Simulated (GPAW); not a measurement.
# Settings that the conductance of CO in line between two Cr chains needs

How do the numerical settings move the conductance of CO in line between two Cr chains?

Main program and level: GPAW 26.7.0; GPAW LCAO, PAW setups; Landauer transmission from Green's functions with principal layers (ASE), zero bias.

### Step 1. The structure

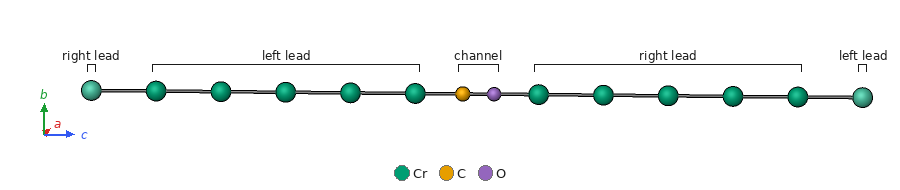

The cell as given, from the side, with the c axis across the page (chromium teal, carbon orange, oxygen purple). Some periodic images of atoms are drawn too.

The cell holds 12 atoms: 10 Cr, 1 C and 1 O. Its edges and angles: a = 9.000 Å, b = 9.000 Å, c = 26.170 Å, α = 90.0°, β = 90.0°, γ = 90.0°. Regions: left lead, 5 atoms (5 Cr); channel, 2 atoms (1 C and 1 O); right lead, 5 atoms (5 Cr). Vacuum lies along a and b. The structure is stacked along c, and the current runs across the ab planes.

### Step 2. The reference run

All settings start at ordinary values; they are then varied in turn, with meshes following the cell where its length changes.

The input, run.py:

```python
import json
import numpy as np
from ase import Atoms
from ase.transport.calculators import TransportCalculator
from gpaw import GPAW, FermiDirac
from gpaw.lcao.tools import get_lcao_hamiltonian
from scipy.linalg import eigh

# The junction with lead layers at both ends, along the third cell vector
device = Atoms(
    ['Cr', 'Cr', 'Cr', 'Cr', 'Cr', 'C', 'O', 'Cr', 'Cr', 'Cr', 'Cr', 'Cr'],
    positions=[
        [4.50000, 4.50000, 1.20000],
        [4.50000, 4.50000, 3.60000],
        [4.50000, 4.50000, 6.00000],
        [4.50000, 4.50000, 8.40000],
        [4.50000, 4.50000, 10.80000],
        [4.50000, 4.50000, 12.55990],
        [4.50000, 4.50000, 13.71990],
        [4.50000, 4.50000, 15.36970],
        [4.50000, 4.50000, 17.76970],
        [4.50000, 4.50000, 20.16970],
        [4.50000, 4.50000, 22.56970],
        [4.50000, 4.50000, 24.96970]],
    cell=[[9.0, 0.0, 0.0], [0.0, 9.0, 0.0], [0.0, 0.0, 26.1697]],
    pbc=True,
    magmoms=[4.0, 4.0, 4.0, 4.0, 4.0, 0.0, 0.0, 4.0, 4.0, 4.0, 4.0, 4.0])

# One principal layer of the lead: the first 3 atoms of the device
lead = Atoms(
    ['Cr', 'Cr', 'Cr'],
    positions=[
        [4.50000, 4.50000, 1.20000],
        [4.50000, 4.50000, 3.60000],
        [4.50000, 4.50000, 6.00000]],
    cell=[[9.0, 0.0, 0.0], [0.0, 9.0, 0.0], [0.0, 0.0, 7.2]],
    pbc=True,
    magmoms=[4.0, 4.0, 4.0])

settings = dict(mode='lcao', basis='szp(dzp)', xc='LDA', h=0.18,
                occupations=FermiDirac(0.1), maxiter=250,
                mixer=dict(beta=0.05, nmaxold=8, weight=100.0),
                convergence=dict(density=0.0001))
energies = np.arange(-2, 2 + 1e-9, 0.05)
eta = 0.0001
n1, n2 = 1, 1
# k and -k transmit alike, so half of the mesh across the current serves
mesh = [(i, j) for i in range(n1) for j in range(n2) if (i, j) <= (-i % n1, -j % n2)]
weights = np.array([1 if (i, j) == (-i % n1, -j % n2) else 2 for i, j in mesh]) / (n1 * n2)

# [... helper functions left out ...]
fermi_lead = ground_state(lead, (1, 1, 16), 'lead.txt')
fermi_device = ground_state(device, (1, 1, 3), 'device.txt')
# [... loop over the mesh left out, but for ...]
        # Shift the lead onto the potential of the device's first layer
        shift = ((H[:, 0, 0] - H0[:, 0, 0]) / S0[0, 0]).real.mean()
# [...]
kT = 8.617333e-5 * 300
bias = [0.1, 0.2, 0.5, 1.0, 1.5, 2.0]
# [... integrals and printing left out ...]
```

Launch:

```bash
$ OMP_NUM_THREADS=1 OPENBLAS_NUM_THREADS=2 python run.py
```

What it wrote:

```text
basis functions: device 108, principal layer 27
Fermi level: lead -2.3188 eV, device -2.5541 eV; lead shifted by 0.0145 eV
largest coupling past the next layer 1.76e-05 eV, largest misfit of the first layer 0.053 eV
  E-E_F (eV)   T up        T down      [channel counts left out]
    -2.000    1.3328e+00  4.2769e-03
    -1.950    1.4488e+00  4.8615e-03
    -1.900    1.5511e+00  5.3990e-03
    -1.850    1.6387e+00  5.8814e-03
    -1.800    1.7121e+00  6.3050e-03
    -1.750    1.7726e+00  6.6705e-03
    -1.700    1.8218e+00  6.9814e-03
    -1.650    1.8618e+00  7.2437e-03
    -1.600    1.8942e+00  7.4648e-03
    -1.550    1.9205e+00  7.6524e-03
    -1.500    1.9420e+00  7.8142e-03
    -1.450    1.9597e+00  7.9576e-03
    -1.400    1.9745e+00  8.0900e-03
    -1.350    1.9870e+00  8.2080e-03
    -1.300    1.9975e+00  8.3322e-03
    -1.250    2.0065e+00  8.4558e-03
[...]
1.650    8.5391e-02  1.8544e+00
     1.700    8.5383e-02  1.8607e+00
     1.750    8.5361e-02  1.8657e+00
     1.800    8.5323e-02  1.8693e+00
     1.850    8.5268e-02  1.8719e+00
     1.900    8.5194e-02  1.8732e+00
     1.950    8.5099e-02  1.8735e+00
     2.000    8.4981e-02  1.8727e+00
conductance at 300 K: 0.99254 G0 a cell; thermopower 3.732 uV/K
current from the zero-bias T(E) at 0.1 V: 7.6887 uA
current from the zero-bias T(E) at 0.2 V: 15.343 uA
current from the zero-bias T(E) at 0.5 V: 34.209 uA
current from the zero-bias T(E) at 1.0 V: 60.432 uA
current from the zero-bias T(E) at 1.5 V: 92.337 uA
current from the zero-bias T(E) at 2.0 V: 126.69 uA
```

Run time: 3 min. Hardware: 2 threads of Intel Xeon Platinum 8559C (Emerald Rapids), shared host; peak memory 1.6 GiB.

This step gave:

```yaml
conductance: 0.9925 G₀
largest_coupling_past_the_next_principal_layer: 1.76e-5 eV
largest_misfit_of_the_first_principal_layer: 0.05277 eV
shift_that_aligns_the_lead: 0.01445 eV
basis_functions_of_the_junction: 108
basis_functions_of_a_principal_layer: 27
transmission_at_the_fermi_level_spin_up: 1.976
transmission_at_the_fermi_level_spin_down: 0.008270
```

Each spin. Transmission, zone mean against energy, zero at the Fermi level:

```
energy (eV)  T, spin up  T, spin down
    -2.0000        1.33       0.00428
    -1.7500        1.77       0.00667
    -1.5000        1.94       0.00781
    -1.2500        2.01       0.00846
    -1.0000        2.04       0.00916
    -0.7500        2.05       0.00998
    -0.5000        2.06        0.0106
    -0.2500        2.02        0.0103
    -0.1500        2.21       0.00972
     0.0000        1.98       0.00827
     0.2500      0.0931       0.00375
     0.5000      0.0873         0.956
     0.7500      0.0855          1.30
     1.0000      0.0851          1.52
     1.2500      0.0852          1.71
     1.5000      0.0853          1.82
     1.7500      0.0854          1.87
     2.0000      0.0850          1.87
```

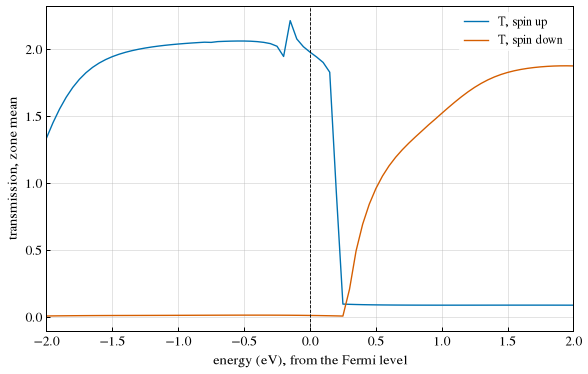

Transmission, zone mean against energy.

Not self-consistent under bias; the bias window is split evenly. Current through one cell, from the zero-bias transmission against bias:

```
bias (V)  current through one cell, from the zero-bias transmission (μA)
   0.100                                                            7.69
   0.200                                                            15.3
   0.500                                                            34.2
   1.000                                                            60.4
   1.500                                                            92.3
   2.000                                                             127
```

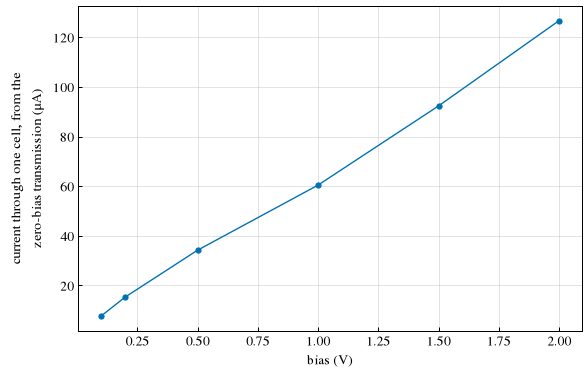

Current through one cell, from the zero-bias transmission, plotted against bias.

Site moment by atom:

```
atom  site moment (μB)
 Cr1              3.87
 Cr2              3.86
 Cr3              3.87
 Cr4              3.76
 Cr5              2.81
  C6             -0.10
  O7             -0.03
 Cr8              3.23
 Cr9              3.79
Cr10              3.87
Cr11              3.86
Cr12              3.87
```

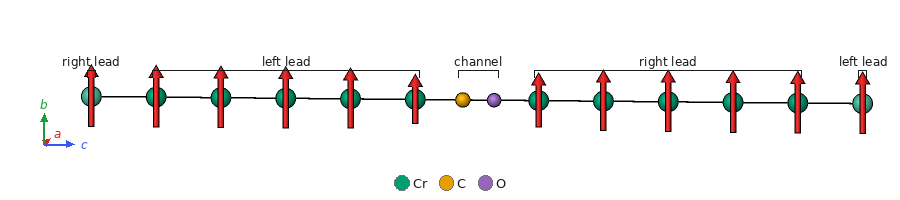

Site moment as arrows, the longest 3.87 μB. Up and down stand for the sign. Arrows give size and sign along the axis of quantisation, drawn up and down the page. Some periodic images of atoms are drawn too.

Couplings past the next layer reach 1.8e-5 eV, small enough to drop; the matrix elements of the cell's first layer differ from the bulk lead's by up to 0.053 eV. That layer keeps its own values in the calculation, and only beyond it is the lead taken as perfect. The Fermi levels of lead and junction count from different zeros of potential, one for each periodic cell; with both set to zero, the small remaining shift is what aligns them. By hand: G = 0.9925 × 77.48 μS = 76.9 μS, a resistance of 13.0 kΩ; at 0.1 V a linear junction would pass 7.69 μA, and the integral over the bias window gives 7.69 μA.

### Step 3. Varying the lead periods between scatterer and principal layer, 8 atoms: buffer = 0

Lead periods next to the scatterer let its potential die away before the semi-infinite lead is joined.

System of this step: CO in line between two Cr chains. The cell holds 8 atoms: 6 Cr, 1 C and 1 O. Its edges and angles: a = 9.000 Å, b = 9.000 Å, c = 16.570 Å, α = 90.0°, β = 90.0°, γ = 90.0°. Regions: left lead, 3 atoms (3 Cr); channel, 2 atoms (1 C and 1 O); right lead, 3 atoms (3 Cr). Vacuum lies along a and b. The structure is stacked along c, and the current runs across the ab planes.

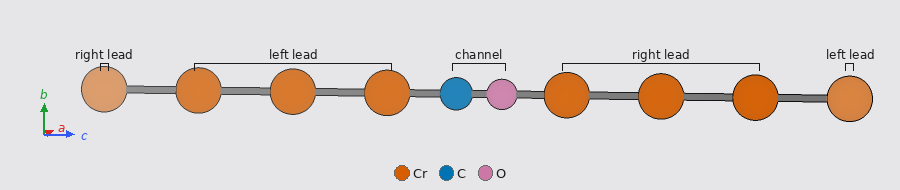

The cell of this step (chromium orange, carbon blue, oxygen pink). Some periodic images of atoms are drawn too.

run.py, as its differences from that of step 2:

```diff
@@ -10,3 +10,3 @@
 device = Atoms(
-    ['Cr', 'Cr', 'Cr', 'Cr', 'Cr', 'C', 'O', 'Cr', 'Cr', 'Cr', 'Cr', 'Cr'],
+    ['Cr', 'Cr', 'Cr', 'C', 'O', 'Cr', 'Cr', 'Cr'],
     positions=[
@@ -15,14 +15,10 @@
         [4.50000, 4.50000, 6.00000],
-        [4.50000, 4.50000, 8.40000],
-        [4.50000, 4.50000, 10.80000],
-        [4.50000, 4.50000, 12.55990],
-        [4.50000, 4.50000, 13.71990],
-        [4.50000, 4.50000, 15.36970],
-        [4.50000, 4.50000, 17.76970],
-        [4.50000, 4.50000, 20.16970],
-        [4.50000, 4.50000, 22.56970],
-        [4.50000, 4.50000, 24.96970]],
-    cell=[[9.0, 0.0, 0.0], [0.0, 9.0, 0.0], [0.0, 0.0, 26.1697]],
+        [4.50000, 4.50000, 7.75990],
+        [4.50000, 4.50000, 8.91990],
+        [4.50000, 4.50000, 10.56970],
+        [4.50000, 4.50000, 12.96970],
+        [4.50000, 4.50000, 15.36970]],
+    cell=[[9.0, 0.0, 0.0], [0.0, 9.0, 0.0], [0.0, 0.0, 16.5697]],
     pbc=True,
-    magmoms=[4.0, 4.0, 4.0, 4.0, 4.0, 0.0, 0.0, 4.0, 4.0, 4.0, 4.0, 4.0])
+    magmoms=[4.0, 4.0, 4.0, 0.0, 0.0, 4.0, 4.0, 4.0])
 
@@ -52,3 +48,3 @@
 fermi_lead = ground_state(lead, (1, 1, 16), 'lead.txt')
-fermi_device = ground_state(device, (1, 1, 3), 'device.txt')
+fermi_device = ground_state(device, (1, 1, 5), 'device.txt')
 # [... loop over the mesh left out, but for ...]
```

What it wrote:

```text
basis functions: device 72, principal layer 27
Fermi level: lead -2.3188 eV, device -2.6437 eV; lead shifted by 0.0171 eV
largest coupling past the next layer 1.76e-05 eV, largest misfit of the first layer 2.005 eV
  E-E_F (eV)   T up        T down      [channel counts left out]
    -2.000    1.4172e+00  5.5935e-03
    -1.950    1.5313e+00  5.9885e-03
    -1.900    1.6284e+00  6.3504e-03
    -1.850    1.7087e+00  6.6854e-03
    -1.800    1.7734e+00  6.9987e-03
    -1.750    1.8247e+00  7.2942e-03
    -1.700    1.8649e+00  7.5749e-03
    -1.650    1.8962e+00  7.8433e-03
    -1.600    1.9205e+00  8.1011e-03
    -1.550    1.9395e+00  8.3499e-03
    -1.500    1.9544e+00  8.5906e-03
    -1.450    1.9663e+00  8.8240e-03
    -1.400    1.9760e+00  9.0493e-03
    -1.350    1.9842e+00  9.2787e-03
    -1.300    1.9914e+00  9.4896e-03
    -1.250    1.9979e+00  9.6975e-03
[...]
1.650    8.5047e-02  1.8819e+00
     1.700    8.4984e-02  1.8844e+00
     1.750    8.4901e-02  1.8854e+00
     1.800    8.4796e-02  1.8850e+00
     1.850    8.4668e-02  1.8836e+00
     1.900    8.4515e-02  1.8812e+00
     1.950    8.4336e-02  1.8783e+00
     2.000    8.4129e-02  1.8747e+00
conductance at 300 K: 1.0236 G0 a cell; thermopower 1.843 uV/K
current from the zero-bias T(E) at 0.1 V: 7.9329 uA
current from the zero-bias T(E) at 0.2 V: 15.866 uA
current from the zero-bias T(E) at 0.5 V: 36.306 uA
current from the zero-bias T(E) at 1.0 V: 64.532 uA
current from the zero-bias T(E) at 1.5 V: 97.125 uA
current from the zero-bias T(E) at 2.0 V: 131.89 uA
```

Elapsed: 95 s, on 2 threads; peak memory 1.1 GiB.

This step gave:

```
conductance                                 : 1.024 G₀
largest misfit of the first principal layer : 2.005 eV
shift that aligns the lead                  : 0.01711 eV
basis functions of the junction             : 72
transmission at the Fermi level, spin up    : 2.036
transmission at the Fermi level, spin down  : 0.008352
site moments                                : 3.858, 3.758, 2.799, -0.09940, -0.02743, 3.202, 3.789, 3.857 μB
```

Each spin. Table of transmission, zone mean by energy, zero at the Fermi level:

```
energy (eV)  T, spin up  T, spin down
    -2.0000        1.42       0.00559
    -1.7500        1.82       0.00729
    -1.5000        1.95       0.00859
    -1.2500        2.00       0.00970
    -1.0000        2.03        0.0106
    -0.7500        2.06        0.0113
    -0.5000        2.06        0.0115
    -0.2500        2.03        0.0107
    -0.1500        2.20        0.0100
     0.0000        2.04       0.00835
     0.2500      0.0922       0.00336
     0.5000      0.0868          1.09
     0.7500      0.0853          1.33
     1.0000      0.0849          1.57
     1.2500      0.0851          1.76
     1.5000      0.0851          1.86
     1.7500      0.0849          1.89
     2.0000      0.0841          1.87
```

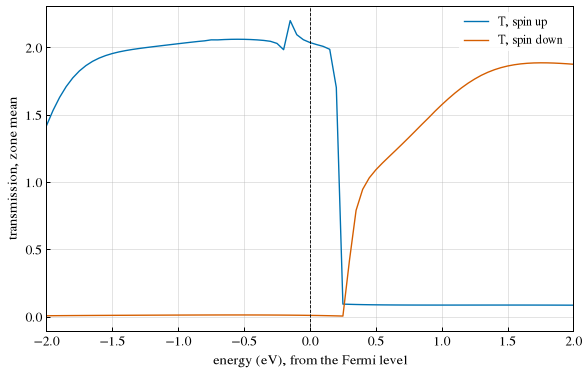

Transmission, zone mean, plotted against energy.

Not self-consistent under bias; the bias window is split evenly. The current through one cell, from the zero-bias transmission by bias:

```
bias (V)  current through one cell, from the zero-bias transmission (μA)
   0.100                                                            7.93
   0.200                                                            15.9
   0.500                                                            36.3
   1.000                                                            64.5
   1.500                                                            97.1
   2.000                                                             132
```

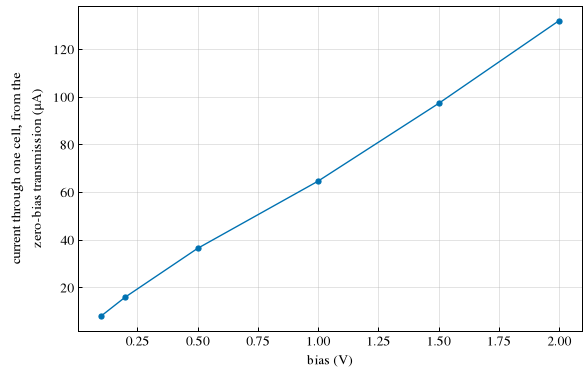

Current through one cell, from the zero-bias transmission against bias.

Site moment by atom:

```
atom  site moment (μB)
 Cr1              3.86
 Cr2              3.76
 Cr3              2.80
  C4             -0.10
  O5             -0.03
 Cr6              3.20
 Cr7              3.79
 Cr8              3.86
```

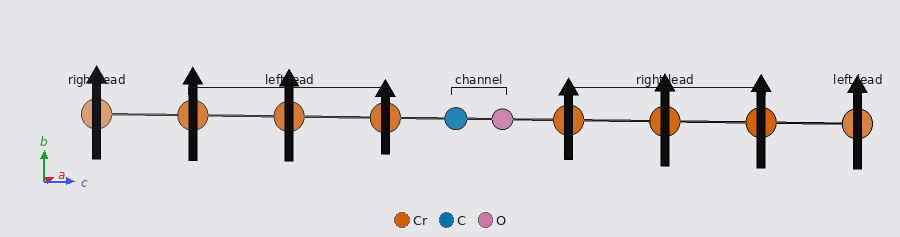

Site moment as arrows, the longest 3.86 μB. Up and down stand for the sign. Arrows give size and sign along the axis of quantisation, drawn up and down the page. Some periodic images of atoms are drawn too.

The conductance, 1.02 G₀, lies 3.1 % above that of the base run. Couplings past the next layer reach 1.8e-5 eV, small enough to drop; the matrix elements of the cell's first layer differ from the bulk lead's by up to 2.0 eV. That layer keeps its own values in the calculation, and only beyond it is the lead taken as perfect.

(Part 1 of 5 ends here.)

[Logs are printed without paths, hosts, clocks, repeated set-up lines and the standing remarks that a program may print on its own settings, such as how far it seeks lower states.]

[Hosts, paths, dates, database ids (printed as entryN), source tags and the programs' standing remarks are cut or masked in the printed files.]
